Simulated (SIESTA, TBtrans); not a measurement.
# 5 atomic layers of Ge(001), Ge-terminated, between Pt(100) leads (relaxed at zero bias, lead layers held): electron transport, part 3 of 3

A study of how the conductance of 5 atomic layers of Ge(001), Ge-terminated, between Pt(100) leads (relaxed at zero bias, lead layers held) changes with the level of theory. The current runs along the third cell vector; the first and last atoms are layers of the leads.

SIESTA 5.4.2 and TBtrans 5.4.2; PBE, numerical atomic orbitals (DZP), PseudoDojo norm-conserving files converted to PSML; other levels are named step by step (the session's first sound run).

So far, transmission at the Fermi level: step 5 (transmission at zero bias, case PBE, DZP, periodic) 0.544. Also open channels of the lead: step 5 4.12.

## 6. Self-consistent junction, 0 V, case basis SZP

This step: PBE, numerical atomic orbitals (SZP), PseudoDojo norm-conserving files converted to PSML; periodic run of the junction (SIESTA 5.4.2).

Changed here: basis SZP. A smaller basis is cheaper as a rule and a larger one more complete; the conductance shows what that is worth. The electrode was run again at this level first.

DEV.fdf reads:

```
SystemLabel DEV
NumberOfAtoms 31
NumberOfSpecies 2
%block ChemicalSpeciesLabel
  1 78 Pt
  2 32 Ge
%endblock ChemicalSpeciesLabel
LatticeConstant 1.0 Ang
%block LatticeVectors
  3.970000 0.000000 0.000000
  0.000000 3.970000 0.000000
  0.000000 0.000000 33.192035
%endblock LatticeVectors
AtomicCoordinatesFormat Ang
%block AtomicCoordinatesAndAtomicSpecies
  0.000000 0.000000 0.992500 1
  1.985000 1.985000 0.992500 1
  1.985000 0.000000 2.977500 1
  0.000000 1.985000 2.977500 1
  0.000000 0.000000 4.962500 1
  1.985000 1.985000 4.962500 1
  1.985000 0.000000 6.947500 1
  0.000000 1.985000 6.947500 1
  0.000000 0.000000 8.896893 1
  1.985000 1.985000 8.883061 1
  1.985000 0.000000 10.836361 1
  0.000000 1.985000 10.932402 1
  0.000000 -0.000000 12.463194 2
  1.985000 0.000000 14.123707 2
  1.985000 1.985000 15.604927 2
  -0.000000 1.985000 17.086578 2
  -0.000000 0.000000 18.749866 2
  1.985000 -0.000000 20.285598 1
  -0.000000 1.985000 20.384406 1
  -0.000000 0.000000 22.331207 1
  1.985000 1.985000 22.343436 1
  1.985000 0.000000 24.305020 1
  0.000000 1.985000 24.285480 1
  0.000000 0.000000 26.244535 1
  1.985000 1.985000 26.244535 1
  1.985000 0.000000 28.229535 1
  0.000000 1.985000 28.229535 1
  0.000000 0.000000 30.214535 1
  1.985000 1.985000 30.214535 1
  1.985000 0.000000 32.199535 1
  0.000000 1.985000 32.199535 1
%endblock AtomicCoordinatesAndAtomicSpecies
XC.Functional GGA
XC.Authors PBE
PAO.BasisSize SZP
PAO.EnergyShift 0.01 Ry
PAO.SplitNorm 0.15
Mesh.Cutoff 300 Ry
ElectronicTemperature 300 K
Spin non-polarized
MaxSCFIterations 200
SCF.MustConverge true
SCF.DM.Tolerance 0.0001
SCF.H.Tolerance 0.001 eV
SCF.Mixer.Method Pulay
SCF.Mixer.Weight 0.05
SCF.Mixer.History 10
WriteMullikenPop 1
%block kgrid.MonkhorstPack
  8 0 0 0.0
  0 8 0 0.0
  0 0 2 0.0
%endblock kgrid.MonkhorstPack
%block TS.Elecs
  Left
  Right
%endblock TS.Elecs
%block TS.Elec.Left
  HS ELEC.TSHS
  DM-init bulk
  chemical-potential Left
  semi-inf-direction -A3
  electrode-position 1
  bulk true
  Eta 0.0001 eV
  Out-of-core true
  tbt.Out-of-core false
%endblock TS.Elec.Left
%block TS.Elec.Right
  HS ELEC.TSHS
  DM-init bulk
  chemical-potential Right
  semi-inf-direction +A3
  electrode-position end -1
  bulk true
  Eta 0.0001 eV
  Out-of-core true
  tbt.Out-of-core false
%endblock TS.Elec.Right
%block TS.ChemPots
  Left
  Right
%endblock TS.ChemPots
%block TS.ChemPot.Left
  mu V/2
  contour.eq
    begin
      C-Left
      T-Left
    end
%endblock TS.ChemPot.Left
%block TS.Contour.C-Left
  part circle
  from -120.0 eV + V/2 to -10 kT + V/2
  points 40
  method g-legendre
%endblock TS.Contour.C-Left
%block TS.Contour.T-Left
  part tail
  from prev to inf
  points 10
  method g-fermi
%endblock TS.Contour.T-Left
%block TS.ChemPot.Right
  mu -V/2
  contour.eq
    begin
      C-Right
      T-Right
    end
%endblock TS.ChemPot.Right
%block TS.Contour.C-Right
  part circle
  from -120.0 eV - V/2 to -10 kT - V/2
  points 40
  method g-legendre
%endblock TS.Contour.C-Right
%block TS.Contour.T-Right
  part tail
  from prev to inf
  points 10
  method g-fermi
%endblock TS.Contour.T-Right
TS.Elecs.Neglect.Principal true
TS.Contours.Eq.Pole 2.5 eV
%block TS.Contours.nEq
  neq
%endblock TS.Contours.nEq
%block TS.Contour.nEq.neq
  part line
  from -|V|/2 - 5 kT to |V|/2 + 5 kT
  delta 0.02 eV
  method mid-rule
%endblock TS.Contour.nEq.neq
Diag.ParallelOverK true
SaveElectrostaticPotential true
DM.UseSaveDM true
SolutionMethod diagon
TS.HS.Save true
```

Run with:

```
OMP_NUM_THREADS=1 mpirun -n 4 siesta DEV.fdf > szp.scf0.out
```

The log of the run:

```text
[...]
initatomlists: Number of atoms, orbitals, and projectors:     31   408   922
siesta: k-grid: Number of k-points = 77
Attempting to read DM from file... Failed...
InitMesh: MESH = 48 x 48 x 360 = 829440
[...]
iscf     Eharris(eV)        E_KS(eV)     FreeEng(eV)     dDmax    Ef(eV) dHmax(eV)
[...]
scf:   32  -104506.062618  -104506.062622  -104506.171997  0.000023 -2.561132  0.001927
   scf:   33  -104506.062621  -104506.062621  -104506.171997  0.000028 -2.561125  0.001340
   scf:   34  -104506.062621  -104506.062621  -104506.171997  0.000023 -2.561093  0.001354
   scf:   35  -104506.062622  -104506.062621  -104506.171997  0.000017 -2.561081  0.000344
[...]
SCF Convergence by DM+H criterion
max |DM_out - DM_in|         :     0.0000170471
max |H_out - H_in|      (eV) :     0.0003444395
SCF cycle converged after 35 iterations
siesta:         Total = -104506.062621
siesta:         Fermi =      -2.561081
Job completed
```

Wall time 7 min (4 MPI ranks of Arm Neoverse N1, shared host); peak memory 1.2 GiB.

This step gave:

```
free energy  : -104506.1720 eV
Fermi energy : -2.561 eV
orbitals     : 408
lead step    : -0.02793 eV
```

Counted from each run's Fermi level, the end layer's on-site energies lie 0.028 eV from those of the bulk electrode, a small step on average. The largest force on an atom between the electrode layers is 0.32 eV/Å.

## 7. T(E) at 0 V, case basis SZP

This step: PBE, numerical atomic orbitals (SZP), PseudoDojo norm-conserving files converted to PSML; Hamiltonian of the periodic cell between leads' self-energies (TBtrans 5.4.2).

TBT.fdf reads:

```
TS.Voltage 0 eV
TBT.HS DEV.TSHS
%block TBT.k
  14 0 0 0.0
  0 14 0 0.0
  0 0 1 0.0
%endblock TBT.k
%block TBT.Contour.line
  from -1.02 eV to 1.02 eV
  delta 0.04 eV
  method mid-rule
%endblock TBT.Contour.line
TBT.T.Bulk true
TBT.DOS.Gf true
TBT.T.Eig 0
TBT.Elecs.Eta 0.0001 eV
%include DEV.fdf
```

Run with:

```
OMP_NUM_THREADS=1 mpirun -n 4 tbtrans TBT.fdf > szp.tbt0.out
```

The log of the run:

```text
[set-up: chosen lines alone; mixer, timer, moment and ruler lines and repeats of a warning are left out throughout]
                           *  WELCOME TO TBtrans  *
reinit: Reading from file TBT.fdf
reinit: System Label: DEV
tbt: Number of transport k-points = 100
tbt: Electronic temperature (reference)             =  300.0000 K
tbt: No applied bias
tbt:           >> Electrodes <<
tbt: >> Left
tbt:   Chemical shift                               =    0.000000 eV
tbt:   Electronic temperature                       =  300.000000 K
[...]
tbt:   Electronic temperature                       =  300.000000 K
tbt:   Electrode self-energy imaginary Eta          =  0.1000E-03 eV
ts:              >> TBtrans contour <<
 Left principal cell is perfect!
 Right principal cell is perfect!
Region (15): [A]-device
  [ 9 -- 23 ]
  [ 1 -- 8 ]
  [ 9 -- 14 ]
  [ 24 -- 31 ]
  [ 17 -- 23 ]
Region (3): [TRI] device region
tbt: [memory] sum of electrode and sparse: 8.001 MB
tbt: Estimated file size of DEV.TBT.nc: 8.005 MB
[...]
Currents (ensure entire Fermi function window):
Left -> Right, V [V] / I [A]:  0.00000     V /  0.00000     A
Left -> Right, V [V] / P [W]:  0.00000     V /  0.00000     W
```

The job ended after 4.5 min (4 MPI ranks; peak memory 0.2 GiB).

This step gave:

```
transmission at the Fermi level : 0.5306
open channels of the lead       : 4.175
conductance                     : 0.5441 G₀
conductance per area            : 2.67e14 S/m²
```

One spin. The transmission by energy, zero at the Fermi level:

| energy (eV) | transmission |
| --- | --- |
| -1.000 | 0.667 |
| -0.880 | 0.623 |
| -0.760 | 0.592 |
| -0.640 | 0.585 |
| -0.520 | 0.641 |
| -0.400 | 0.602 |
| -0.280 | 0.645 |
| -0.160 | 0.607 |
| -0.040 | 0.559 |
| 0.000 | 0.531 |
| 0.040 | 0.547 |
| 0.160 | 0.496 |
| 0.280 | 0.498 |
| 0.400 | 0.445 |
| 0.480 | 0.499 |
| 0.520 | 0.493 |
| 0.640 | 0.471 |
| 0.760 | 0.511 |
| 0.880 | 0.512 |
| 1.000 | 0.559 |

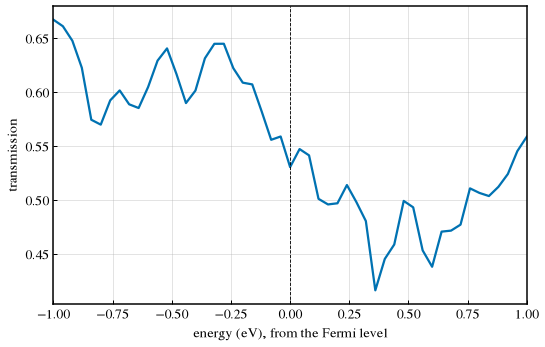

Transmission against energy.

The conductance is 0.544 G0, 2.2 % under that of the case PBE, DZP, periodic. Per area that is a resistance of 0.00374 Ω µm², or 3.24 fΩ m² once the contact resistance of the lead's 4.110 channels (thermal mean) is taken off.

## 8. Levels compared

This step: transmission of one junction over levels of basis, functional and code, with cost (SIESTA post-processed).

The levels are set side by side. They share one geometry, unless a row names other leads, so they differ by the settings that each row names.

Times from shared hosts. Ladder, by row:

| level | program | T at E_F, sum over listed spins | conductance (G0) | r.m.s. of T(E) from the first row | core-minutes, all zero-bias steps |
| --- | --- | --- | --- | --- | --- |
| PBE, DZP, periodic | TBtrans | 0.5442 | 0.5561 | 0 | 121.6 |
| basis SZP | TBtrans | 0.5306 | 0.5441 | 0.01559 | 47.55 |

1e-10 stands for smaller values and for energies where a level's lead has no channel. Transmission against energy, zero at the Fermi level:

| energy (eV) | PBE, DZP, periodic | basis SZP |
| --- | --- | --- |
| -1.000 | 0.649 | 0.667 |
| -0.960 | 0.658 | 0.661 |
| -0.880 | 0.619 | 0.623 |
| -0.760 | 0.607 | 0.592 |
| -0.720 | 0.618 | 0.602 |
| -0.640 | 0.583 | 0.585 |
| -0.520 | 0.637 | 0.641 |
| -0.400 | 0.615 | 0.602 |
| -0.280 | 0.656 | 0.645 |
| -0.160 | 0.618 | 0.607 |
| -0.040 | 0.564 | 0.559 |
| 0.000 | 0.544 | 0.531 |
| 0.040 | 0.560 | 0.547 |
| 0.160 | 0.508 | 0.496 |
| 0.280 | 0.509 | 0.498 |
| 0.400 | 0.457 | 0.445 |
| 0.480 | 0.514 | 0.499 |
| 0.520 | 0.476 | 0.493 |
| 0.640 | 0.494 | 0.471 |
| 0.760 | 0.528 | 0.511 |
| 0.880 | 0.527 | 0.512 |
| 1.000 | 0.563 | 0.559 |

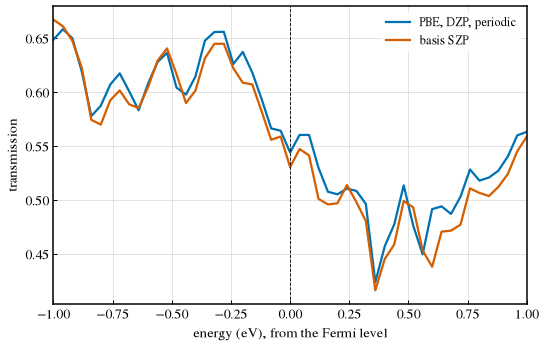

Transmission, plotted against energy.

## 9. Results

```json
{"conductance, PBE, DZP, periodic": "0.556 G₀", "conductance, basis SZP": "0.544 G₀", "largest force component left on a free atom in the relaxation shown, at its settings": "0.0605 eV/Å"}
```

**Reading.** The conductance is 0.556 G0 by PBE, DZP, periodic and spans 0.544 (basis SZP) to 0.556 G0 (PBE, DZP, periodic) over the 2 levels of the ladder counted here; side tests aren't counted. So the choice hardly matters here. In the case PBE, DZP, periodic the junction passes 14 % of what the lead's channels allow. Among rungs that give a conductance the cost spans 48 to 122 core-minutes on shared hosts, where costs within about 30 % count as alike and the number of cycles enters too; among the ladder's rungs the cheapest within 10 % of the conductance by PBE, DZP, periodic is basis SZP, a match at the Fermi level that need not hold over the whole curve. The transverse mesh and the energy step were not refined, so the conductance is not shown to be converged. The barrier is strained to the lead's lattice, with one termination and registry; semilocal functionals give it too small a gap. Spin-orbit coupling is left out. Of the session's 8 records, 1 is not shown: repeated electrode runs and relaxations, cycles of the same form as earlier ones, some side tests of settings, or summaries that rest on unsound runs.

[Logs are printed without paths, hosts, clocks, repeated set-up lines and the standing remarks that a program may print on its own settings, such as how far it seeks lower states.]

[Hosts, paths, dates, database ids (printed as entryN), source tags and the programs' standing remarks are cut or masked in the printed files.]

[The hand estimate by Mott's formula is printed only where it lies within 25 % of the full integral.]
